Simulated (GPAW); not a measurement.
# What passes: Li chain with one Ag atom in line

The transmission of a Li chain with one Ag atom in line, at zero bias (PBE in GPAW, DZP basis). The grey steps count the channels that the perfect lead has open at each energy, the most that could pass. Both spins are treated alike.

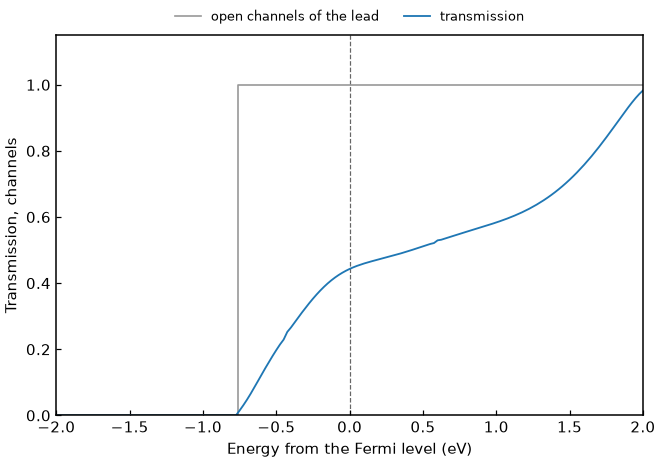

At the Fermi level the lead offers one channel for each spin, of which 0.443 gets through. That makes a conductance of 0.443 G₀ (G₀ = 2e²/h). The leads are straight, evenly spaced chains, which a free chain of such atoms needn't be.

Unless a measurement is named, the values are calculated.

Run time: 28 s on 1 thread of Arm Neoverse V2, shared host (GPAW, transmission, PBE, LCAO, Li12Ag, 13 atoms, k-mesh 1×1×2, basis dzp, transverse mesh 1×1).
